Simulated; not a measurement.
# Which axis? Three views of SiS₂

SiS₂ (space group I4₁/acd, No. 142), a = 6.512 Å and c = 10.607 Å. The picture shows the structure after relaxing cell and atoms with PBEsol.

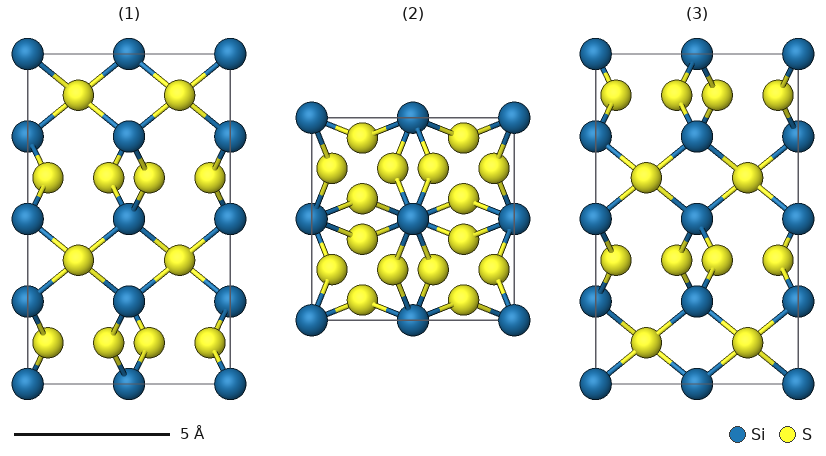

**Which panel looks down c?** Panel (2). Down c the outline of a tetragonal cell is a square, 6.51 Å on a side. The other two show rectangles of 6.51 by 10.61 Å.

Atoms that lie behind one another merge in such a view: the 39 balls drawn show at 27 places down a, 27 places down b and 25 places down c.

The structure was constructed for the calculation and doesn't come from an experiment.

Cost of the run (cell relaxation, PBEsol, SiS2, 12 atoms, k-mesh 6×6×6, cutoff 420 eV): 19 s of wall time on 4 threads of AMD EPYC 9R45 (Zen 5), shared host.
